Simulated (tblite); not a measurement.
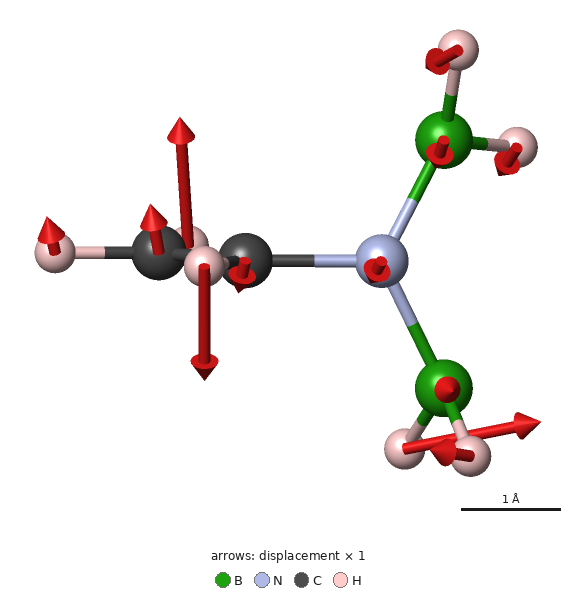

This is a relaxation of C2H7B2N (charge +1, multiplicity 2). The starting structure is drawn; red arrows show the displacements, at their true length. The two geometries are superimposed by the best rigid fit.

Style: ball-and-stick. Shown face on.

Level of theory: tblite 0.8.0, GFN2-xTB geometry optimisation, gas phase. 

**Atoms of which element are displaced furthest, and by how much?**

Hydrogen: up to 1.55 Å, against 0.57 Å for carbon.

**What did the optimiser do to the structure, and how much energy did it gain?**

The energy falls by 23.8 kcal/mol in 115 geometry steps. The largest move after the best rigid fit is that of an H atom, 1.55 Å. Largest moves by element: H 1.55 Å, C 0.57 Å, B 0.47 Å, N 0.41 Å. Some distances before and after: C–C 1.321 → 1.356 Å, C–N 1.397 → 1.362 Å, B–H 1.198 → 1.166 Å, B–N 1.465 → 1.437 Å. Among the angles between lasting bonds that change: H–B–H 113.2° → 120.8°, B–N–C 117.5° → 124.4°, C–C–H 116.2° → 120.1°.

Time and hardware: the GFN2-xTB geometry optimisation behind this (12 atoms in its input) needed 0.34 s of wall time on one thread of Arm Neoverse V2, with a peak memory of 0.18 GiB. The host was shared with other jobs, which can slow a run.
